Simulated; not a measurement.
**CLiOSi (charge −1): density, localisation and related maps**

The calculation's input:

```
crystal:
  periodic: [false, false, false]
  atoms:
    - {symbol: C, position_ang: [-0.427538, -0.938347, -0.647732]}
    - {symbol: Li, position_ang: [-1.534349, 0.542322, -0.361734]}
    - {symbol: O, position_ang: [2.199532, -0.220445, 1.108532]}
    - {symbol: Si, position_ang: [0.876304, -0.419041, 0.317465]}
basis:
  gaussian:
    orbitals: def2-TZVPD
total_charge: -1
magnetization:
  spin_polarized: false
  initial_magnetization: 0
hamiltonian:
  xc: {name: PBE0}
output:
  forces: true
  orbitals: {seedname: orbitals}
```

Run with:

```sh
dft run input.yaml --threads 2 --pin off --max-ram 4350MiB --events-out events.jsonl --progress --plain --runs-dir runs
```

Geometry: PBE0-D4/def2-TZVPD.

Level of theory: isolated molecule in a Gaussian basis; Kohn-Sham density functional theory, functional PBE0.

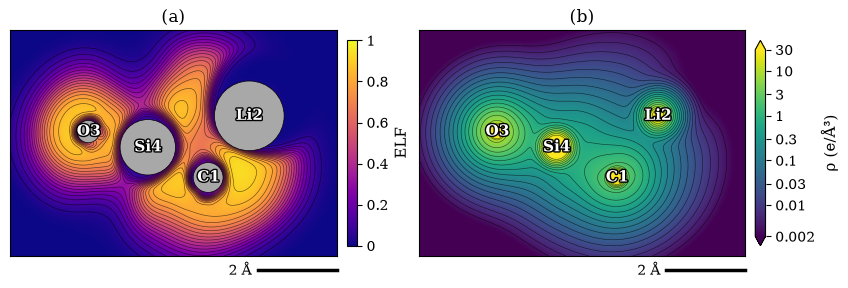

Figure 1. (a) ELF; (b) electron density on the molecular plane. Grey discs cover the atomic cores in the ELF map.

What does the map show?

The section cuts through C, Li, O and Si sites.
Si–O (1.55 Å): the density is about 1.4 e/Å³ at the midpoint; the ELF peaks at about 0.80 between the atoms, as expected for a polar covalent bond.
C–Si (1.70 Å): ρ at the midpoint is about 1 e/Å³; the ELF peaks at about 0.75 between the atoms; localised, covalent bonding.
C–Li (1.87 Å): ρ is about 0.48 e/Å³ halfway; the ELF peaks at about 0.85 in the valence shell of C, 0.7 Å from its nucleus, and is about 0.70 at the midpoint.
Li–Si (2.68 Å): the density is about 0.35 e/Å³ at the midpoint; the ELF peaks at about 0.75 in the valence shell of Si, 1.1 Å from its nucleus, and is about 0.70 at the midpoint.
The ELF also peaks beside O3, away from the bonds: lone-pair regions.

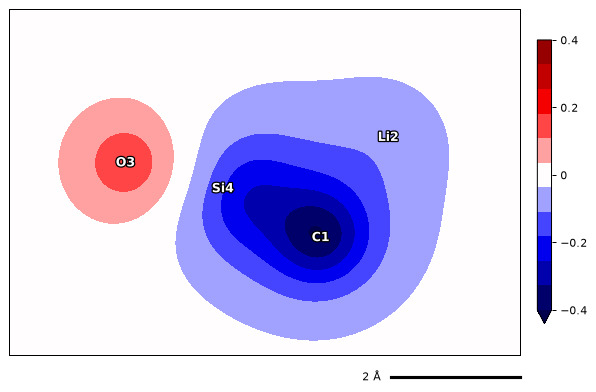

Figure 2. The HOMO on a plane 0.8 Å above the molecular plane (values in Å⁻³ᐟ²; the overall sign is arbitrary).

Describe this orbital and give its energy.

It lies mainly on C1 (about 50 %), Si4 (about 30 %) and O3 (about 10 %); it changes sign across the molecular plane (π type); π-bonding across C1–Si4 and Li2–Si4. Its energy is −0.20 eV.

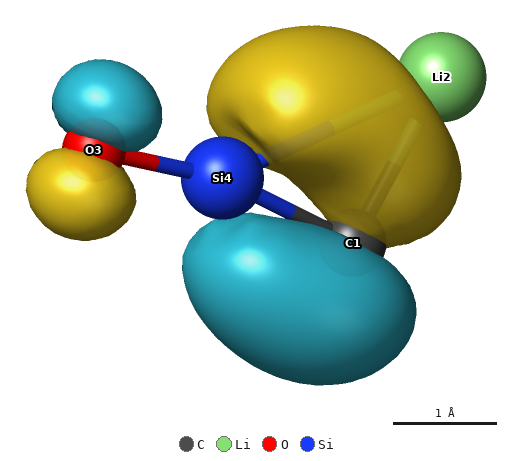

Figure 3. The HOMO−1 at ±0.15 Å⁻³ᐟ² (yellow and cyan are the two phases), seen at a tilt.

Describe this orbital and give its energy.

Its weight (Hirshfeld) is mainly on C1 (about 45 %), Si4 (about 30 %), Li2 (about 15 %) and O3 (about 10 %); it is symmetric in the molecular plane (an in-plane orbital: σ, lone-pair or in-plane π type). Its energy is −0.59 eV.

The run behind this (4 atoms in its input) took 1.9 s of wall time on 2 threads of Arm Neoverse V2. The host was shared, and the program was a development build.
